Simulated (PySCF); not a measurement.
# C2H8FGaO: NMR shifts at several levels of theory, part 2 of 2

PySCF 2.14.0. Atoms count from 0. Earlier steps stand in the parts before.

### Step 8. Shielding tensors: PBE0/aug-cc-pVDZ

Job settings and geometry (Å):

```
{"job": {"kind": "nmr", "xc": "PBE0", "basis": "aug-cc-pVDZ", "pop": true}, "charge": 0, "multiplicity": 1}
C     -0.707085    -1.120482    -0.625577
O     -0.299040    -0.210287     0.384600
C     -0.966633     1.041142     0.314981
Ga     1.799071    -0.006697     0.521238
F      1.821066     0.772004    -1.089140
H     -1.785199    -1.323574    -0.527204
H     -0.483438    -0.712120    -1.624089
H     -0.141322    -2.047881    -0.475128
H     -2.054492     0.885139     0.387074
H     -0.622989     1.640024     1.167245
H     -0.712345     1.558121    -0.623872
H      2.232496    -1.513572     0.478560
H      1.910046     1.020049     1.701153
```

Level: GIAO PBE0/aug-cc-pVDZ NMR shielding, non-relativistic, gas phase.

Standard output:

```text
coarse grid: 48032 points
cycle   1  E = -2180.3475853647  dE = -2.852e-01  |g| = 7.067e-01  |ddm| = 7.173e+00
cycle   2  E = -2180.1552680083  dE =  1.923e-01  |g| = 1.285e+00  |ddm| = 2.769e+00
cycle   3  E = -2180.4384026579  dE = -2.831e-01  |g| = 9.459e-02  |ddm| = 1.613e+00
cycle   4  E = -2180.4394847660  dE = -1.082e-03  |g| = 5.878e-02  |ddm| = 2.547e-01
cycle   5  E = -2180.4400755934  dE = -5.908e-04  |g| = 1.283e-02  |ddm| = 7.691e-02
cycle   6  E = -2180.4401070944  dE = -3.150e-05  |g| = 1.621e-03  |ddm| = 3.200e-02
cycle   7  E = -2180.4401076563  dE = -5.619e-07  |g| = 4.030e-04  |ddm| = 5.252e-03
final grid: 101496 points
cycle   8  E = -2180.4401224838  dE = -1.922e-07  |g| = 4.107e-04  |ddm| = 1.353e-02
cycle   9  E = -2180.4401224756  dE =  8.180e-09  |g| = 4.631e-04  |ddm| = 1.673e-03
cycle  10  E = -2180.4401225236  dE = -4.801e-08  |g| = 7.660e-05  |ddm| = 7.707e-04
cycle  11  E = -2180.4401225246  dE = -9.704e-10  |g| = 1.319e-05  |ddm| = 1.162e-04
converged SCF energy = -2180.4401225246

GIAO shielding tensors (ppm)
atom      isotropic    diamagn.    paramagn.     s11        s22        s33       span
  0 C      135.950     197.971     -62.020    103.443    110.979    193.429     89.986
  1 O      323.159     357.388     -34.230    303.954    311.282    354.241     50.287
  2 C      136.223     197.988     -61.766    104.370    110.939    193.359     88.989
  3 Ga    1670.484    2635.424    -964.940   1544.791   1559.253   1907.407    362.616
  4 F      393.818     471.512     -77.695    313.640    385.605    482.208    168.568
  5 H       28.234      27.109       1.125     24.635     25.804     34.264      9.629
  6 H       27.569      24.337       3.232     23.341     26.593     32.771      9.430
  7 H       27.454      29.288      -1.833     23.067     25.775     33.521     10.454
  8 H       28.270      26.997       1.273     24.704     25.846     34.261      9.558
  9 H       27.500      29.217      -1.718     23.212     25.669     33.618     10.407
 10 H       27.467      24.560       2.907     23.082     26.800     32.520      9.438
 11 H       26.366      25.939       0.428     19.971     21.868     37.260     17.290
 12 H       26.362      25.945       0.417     19.978     21.790     37.317     17.339
```

Run time: 27 s. Hardware: 1 thread of Arm Neoverse V2, shared host; peak memory 0.95 GiB.

In short: δ C0 59.0, O1 12.8, Ga3 205, F4 -199.7, H11 5.03, H5 3.65 ppm (means over like atoms).

### Step 9. Nuclear shieldings: PBE0/pcSseg-0

Same as in step 8 but for these lines:

```diff
@@ -1,2 +1,2 @@
-{"job": {"kind": "nmr", "xc": "PBE0", "basis": "aug-cc-pVDZ", "pop": true}, "charge": 0, "multiplicity": 1}
+{"job": {"kind": "nmr", "xc": "PBE0", "basis": "pcSseg-0", "pop": true}, "charge": 0, "multiplicity": 1}
 C     -0.707085    -1.120482    -0.625577
```

Method: GIAO PBE0/pcSseg-0 NMR shielding, non-relativistic, gas phase.

Standard output:

```text
coarse grid: 48032 points
cycle   1  E = -2177.5562016418  dE = -7.820e-01  |g| = 6.711e-01  |ddm| = 3.142e+00
cycle   2  E = -2177.4127785839  dE =  1.434e-01  |g| = 1.157e+00  |ddm| = 2.051e+00
cycle   3  E = -2177.6327508012  dE = -2.200e-01  |g| = 8.552e-02  |ddm| = 1.417e+00
cycle   4  E = -2177.6335201264  dE = -7.693e-04  |g| = 6.089e-02  |ddm| = 1.337e-01
cycle   5  E = -2177.6341380036  dE = -6.179e-04  |g| = 4.723e-03  |ddm| = 4.548e-02
cycle   6  E = -2177.6341427916  dE = -4.788e-06  |g| = 7.489e-04  |ddm| = 6.817e-03
final grid: 101496 points
cycle   7  E = -2177.6341381114  dE = -1.517e-08  |g| = 1.001e-03  |ddm| = 2.305e-03
cycle   8  E = -2177.6341379000  dE =  2.114e-07  |g| = 1.545e-03  |ddm| = 2.409e-03
cycle   9  E = -2177.6341382759  dE = -3.759e-07  |g| = 5.484e-05  |ddm| = 1.445e-03
cycle  10  E = -2177.6341382764  dE = -5.712e-10  |g| = 9.665e-06  |ddm| = 7.391e-05
converged SCF energy = -2177.6341382764

GIAO shielding tensors (ppm)
atom      isotropic    diamagn.    paramagn.     s11        s22        s33       span
  0 C      128.335     249.487    -121.151     94.724    100.848    189.434     94.710
  1 O      352.363     394.901     -42.538    326.558    353.831    376.700     50.142
  2 C      128.630     249.621    -120.991     95.501    101.082    189.306     93.805
  3 Ga    1665.348    2632.512    -967.163   1550.281   1569.986   1875.779    325.498
  4 F      389.889     472.214     -82.325    282.829    355.816    531.023    248.194
  5 H       29.399      29.784      -0.385     25.126     26.820     36.251     11.125
  6 H       28.960      29.409      -0.450     24.343     27.510     35.026     10.683
  7 H       28.486      29.825      -1.339     23.350     26.725     35.383     12.033
  8 H       29.445      29.838      -0.393     25.188     26.891     36.257     11.069
  9 H       28.525      29.827      -1.302     23.444     26.646     35.483     12.039
 10 H       28.877      29.354      -0.477     24.044     27.712     34.875     10.831
 11 H       27.215      29.848      -2.634     20.671     23.123     37.849     17.178
 12 H       27.205      29.825      -2.620     20.681     23.037     37.897     17.216
```

Wall time 6.6 s (1 thread of Arm Neoverse V2, shared host); peak memory 0.55 GiB.

In short: δ C0 65.0, O1 -14.5, Ga3 249, F4 -211.5, H11 5.62, H5 3.88 ppm (means over like atoms).

### Step 10. Nuclear shieldings: PBE0/pcSseg-2

Same as in step 9 but for these lines:

```diff
@@ -1,2 +1,2 @@
-{"job": {"kind": "nmr", "xc": "PBE0", "basis": "pcSseg-0", "pop": true}, "charge": 0, "multiplicity": 1}
+{"job": {"kind": "nmr", "xc": "PBE0", "basis": "pcSseg-2", "pop": true}, "charge": 0, "multiplicity": 1}
 C     -0.707085    -1.120482    -0.625577
```

Level: GIAO PBE0/pcSseg-2 NMR shielding, non-relativistic, gas phase.

Standard output:

```text
coarse grid: 48032 points
cycle   1  E = -2180.4358221880  dE = -3.753e-01  |g| = 1.304e+00  |ddm| = 2.245e+00
cycle   2  E = -2180.1196058473  dE =  3.162e-01  |g| = 2.056e+00  |ddm| = 1.196e+00
cycle   3  E = -2180.5802801039  dE = -4.607e-01  |g| = 2.293e-01  |ddm| = 8.798e-01
cycle   4  E = -2180.5868278640  dE = -6.548e-03  |g| = 1.143e-01  |ddm| = 1.308e-01
cycle   5  E = -2180.5881956719  dE = -1.368e-03  |g| = 1.296e-02  |ddm| = 4.275e-02
cycle   6  E = -2180.5882169709  dE = -2.130e-05  |g| = 7.016e-03  |ddm| = 7.663e-03
cycle   7  E = -2180.5882238648  dE = -6.894e-06  |g| = 1.104e-03  |ddm| = 2.920e-03
final grid: 101496 points
cycle   8  E = -2180.5882550953  dE = -4.389e-08  |g| = 1.518e-03  |ddm| = 2.681e-03
cycle   9  E = -2180.5882545536  dE =  5.418e-07  |g| = 2.375e-03  |ddm| = 1.736e-03
cycle  10  E = -2180.5882554749  dE = -9.214e-07  |g| = 1.167e-04  |ddm| = 1.030e-03
cycle  11  E = -2180.5882554772  dE = -2.292e-09  |g| = 3.403e-05  |ddm| = 6.478e-05
cycle  12  E = -2180.5882554773  dE = -9.459e-11  |g| = 5.830e-06  |ddm| = 1.140e-05
converged SCF energy = -2180.5882554773

GIAO shielding tensors (ppm)
atom      isotropic    diamagn.    paramagn.     s11        s22        s33       span
  0 C      119.602     242.602    -123.000     85.417     93.007    180.382     94.965
  1 O      315.751     387.729     -71.978    295.188    304.087    347.979     52.792
  2 C      119.869     242.698    -122.829     86.350     92.945    180.311     93.961
  3 Ga    1486.536    2638.768   -1152.233   1318.153   1380.674   1760.780    442.627
  4 F      388.934     472.410     -83.476    301.750    379.586    485.467    183.717
  5 H       28.142      29.447      -1.305     24.599     25.641     34.186      9.587
  6 H       27.502      29.985      -2.483     23.309     26.537     32.659      9.350
  7 H       27.362      29.532      -2.170     22.989     25.724     33.373     10.384
  8 H       28.181      29.483      -1.301     24.671     25.690     34.183      9.512
  9 H       27.408      29.532      -2.124     23.121     25.622     33.481     10.360
 10 H       27.402      29.975      -2.573     23.050     26.745     32.412      9.362
 11 H       26.474      28.833      -2.359     20.142     22.074     37.206     17.063
 12 H       26.475      28.813      -2.339     20.160     21.998     37.267     17.107
```

It took 63 s on 1 thread of Arm Neoverse V2, shared host; peak memory 1.3 GiB.

In short: δ C0 64.4, O1 12.4, Ga3 231, F4 -213.1, H11 4.77, H5 3.58 ppm (means over like atoms).

### Step 11. Side by side: NMR shifts

Shifts (ppm), means over like atoms, with basis size and wall time:

| run | C0 | H11 | H5 | O1 | Ga3 | F4 | functions | time |
| --- | --- | --- | --- | --- | --- | --- | --- | --- |
| PBE0/6-31G* | 58.4 | 5.46 | 3.48 | 4.1 | 212 | -162.1 | 104 | 11 s |
| PBE0/def2-SVP | 58.6 | 4.80 | 3.38 | 15.5 | 201 | -165.5 | 128 | 13 s |
| PBE0/def2-TZVP | 62.6 | 4.90 | 3.53 | 16.5 | 220 | -206.8 | 220 | 32 s |
| PBE0/cc-pVDZ | 59.4 | 4.84 | 3.44 | 19.9 | 207 | -180.0 | 123 | 14 s |
| PBE0/cc-pVTZ | 61.9 | 4.76 | 3.56 | 16.9 | 217 | -197.3 | 275 | 47 s |
| PBE0/aug-cc-pVDZ | 59.0 | 5.03 | 3.65 | 12.8 | 205 | -199.7 | 200 | 27 s |
| PBE0/pcSseg-0 | 65.0 | 5.62 | 3.88 | -14.5 | 249 | -211.5 | 77 | 6.6 s |
| PBE0/pcSseg-2 | 64.4 | 4.77 | 3.58 | 12.4 | 231 | -213.1 | 319 | 63 s |

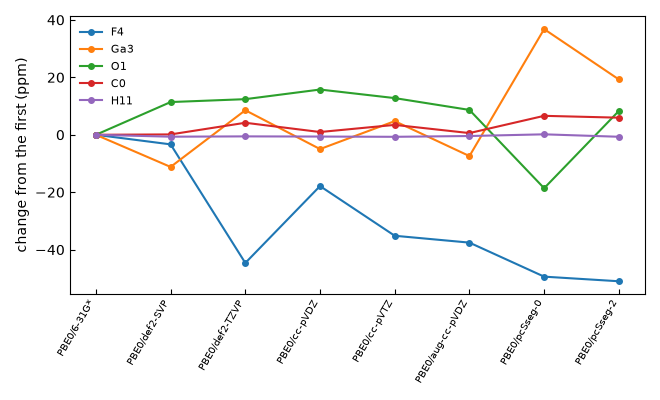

How five of the tabulated atoms move from run to run.

### Step 12. Results

What follows sums up all 2 parts.

| quantity | value |
| --- | --- |
| rotational constants (main isotopes) | 4.68, 2.04, 2.00 GHz |
| ¹³C shifts against TMS (PBE0/6-31G*, means over atoms taken as alike) | 58.4 ppm |
| ¹H shifts against TMS (PBE0/6-31G*, means over atoms taken as alike) | 5.46, 3.48 ppm |
| ¹⁷O shifts against H2O (PBE0/6-31G*) | 4.1 ppm |
| ⁷¹Ga shifts against GaH4- (PBE0/6-31G*) | 212 ppm |
| ¹⁹F shifts against CFCl3 (PBE0/6-31G*) | -162.1 ppm |
| range of the shift of F4 | -213.1 to -162.1 ppm |

Single values in the summary come from the first run of each kind that ended normally (PBE0/6-31G*), which need not be the best level. The optimisation took 15 steps and gained 0.172 eV; among the close pairs (by a distance rule), Ga3–F4 changed most, from 1.735 to 1.789 Å. At PBE0/6-31G*: Shielding is most anisotropic at Ga3 (span 362 ppm, paramagnetic term -974 ppm). In ppm, F4 moves most: its shift spreads over 51.0 ppm, from -213.1 (PBE0/pcSseg-2) to -162.1 (PBE0/6-31G*). Part of that comes from the computed reference. Spin-orbit coupling is left out, which matters for shieldings and couplings at and beside the heavy atoms.
